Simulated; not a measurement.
# Electron bands of WTeSe

A single layer of WTeSe with a hexagonal cell, 3.5 Å from its lowest to its highest nuclei, with a = 3.344 Å in the plane. The plot shows bands calculated with the PBEsol functional (a plane-wave cutoff of 420 eV and 6 × 6 × 1 k-points). Dots are the computed points. Zero is the top of the valence band.

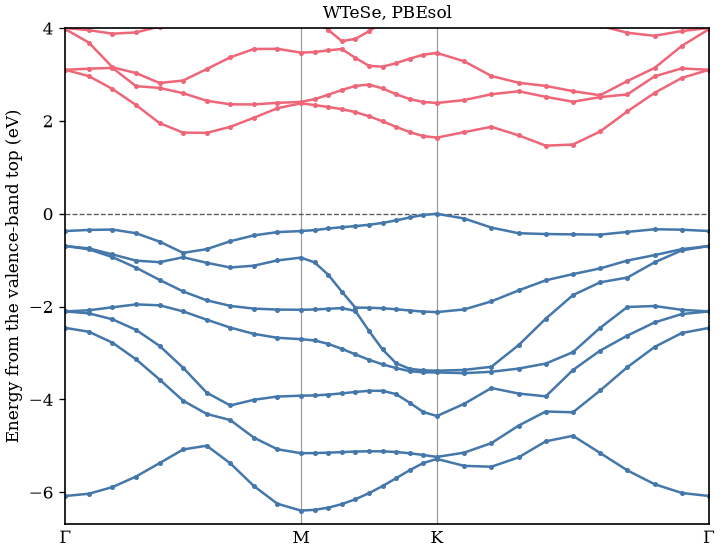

On the lines shown, the highest filled state is at K, the lowest empty one between K and Γ (about 40 % of the way from K). The gap between them is 1.47 eV and indirect; the smallest vertical gap is 1.64 eV, at K. The uppermost set of filled bands, seven in number, spans 6.4 eV on these lines. Gaps from PBEsol tend to fall short of measured ones, often by a third or more. Spin–orbit coupling is left out.

| point | highest filled (eV) | lowest empty (eV) | difference (eV) |
| --- | --- | --- | --- |
| Γ | −0.37 | 3.10 | 3.47 |
| M | −0.37 | 2.38 | 2.75 |
| K | 0.00 | 1.64 | 1.64 |

Cost of the run (SCF and bands, PBEsol, TeWSe, 3 atoms, k-mesh 6×6×1, cutoff 420 eV): 5.3 s of wall time on 4 threads of Arm Neoverse V1, shared host.
